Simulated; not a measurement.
Single-point calculation of CHNS (charge +1)

The run: single-point calculation of CHNS (isothiocyanic acid), charge +1, multiplicity 2. Method and program: wB97X/def2-TZVP, UKS.

The geometry is that of the parent species in another charge or spin state. The geometry comes from this level: PBE0-D4/def2-TZVP.

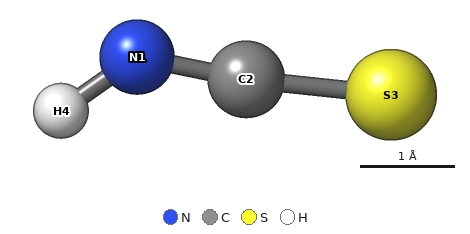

**Figure 1.** The input geometry (ball-and-stick view, seen at an oblique angle; atoms are numbered from 1 in the order of the input).

Key numbers

| quantity | value |
| --- | --- |
| outcome | converged |
| total energy | −491.284775 hartree |
| basis functions | 105 |
| ⟨S²⟩ | 0.782 |
| SCF solution under orbital rotations | stable |
| HOMO (either spin) | −17.58 eV |
| LUMO (either spin) | −10.15 eV |
| hardware | 1 thread of Arm Neoverse V1, 24 GiB of memory available, shared host |
| wall time | 61 s |
| peak memory | 0.59 GiB |

Input file
```yaml
crystal:
  periodic: [false, false, false]
  atoms:
    - symbol: "N"
      position_ang: [-0.250070, 0.634650, -0.475270]
    - symbol: C
      position_ang: [0.306250, -0.206190, 0.170680]
    - symbol: S
      position_ang: [1.162880, -1.237190, 0.975330]
    - symbol: H
      position_ang: [-1.219070, 0.808720, -0.670740]
basis:
  gaussian:
    orbitals: def2-TZVP
total_charge: 1
magnetization:
  spin_polarized: true
  initial_magnetization: 1
hamiltonian:
  xc: {name: wB97X}
accuracy: high
output: {orbitals: {seedname: orbitals}}
```

Run as:
```bash
dft run job.yaml --threads 1 --pin off --max-ram 3480MiB --events-out events.jsonl --progress --plain --runs-dir runs
```

Output
```
Functional definition: wB97X
  name "wB97X"
  parameter omega = 0.3/bohr
  parameter cx = 0.157706
  parameter cx1 = 0.726479
  parameter cx2 = 1.04760
  parameter cx3 = -5.70635
  parameter cx4 = 13.2794
  parameter css1 = -4.33879
  parameter css2 = 18.2308
  parameter css3 = -31.7430
  parameter css4 = 17.2901
  parameter cos1 = 2.37031
  parameter cos2 = -11.3995
  parameter cos3 = 6.58405
  parameter cos4 = -3.78132
  exchange = spin_sum(e_x_unif_sr(omega)*poly(b97_u_x, 1 - cx, cx1, cx2, cx3, cx4)) + cx*exact_x_sr(omega)
      + exact_x_lr(omega)
  correlation = spin_sum(e_c_pw_same_spin*poly(b97_u_same, 1, css1, css2, css3, css4))
      + integral(e_c_pw_opposite_spin*poly(b97_u_opposite, 1, cos1, cos2, cos3, cos4))
1609 factors; integrals over basis functions are off by at most 3.5e-9 eV
269 factors; integrals over basis functions are off by at most 1.7e-9 eV
mean field evaluation 1: about -13359.2349 eV, gradient 4.7e1 eV
mean field evaluation 2: about -13346.4146 eV, gradient 6.7e1 eV
mean field evaluation 4: about -13368.3162 eV, gradient 4.2e0 eV
mean field evaluation 8: about -13368.5307 eV, gradient 7.2e-1 eV
mean field evaluation 16: about -13368.5398 eV, gradient 3.2e-3 eV
mean field evaluation 32: about -13368.5398 eV, gradient 2.6e-7 eV
mean field -13368.53975809 eV, -491.2847745883 hartree, gradient 2.5e-8 eV, S^2 0.782477; 1 other end points of the search recorded, 0 dependent functions left out
reference -13368.53975609 eV, -491.2847745148 hartree; 15, 14 occupied and 90, 91 virtual orbitals, 1609 factors
Total energy: -13368.53975609 eV, -491.2847745148 hartree
```
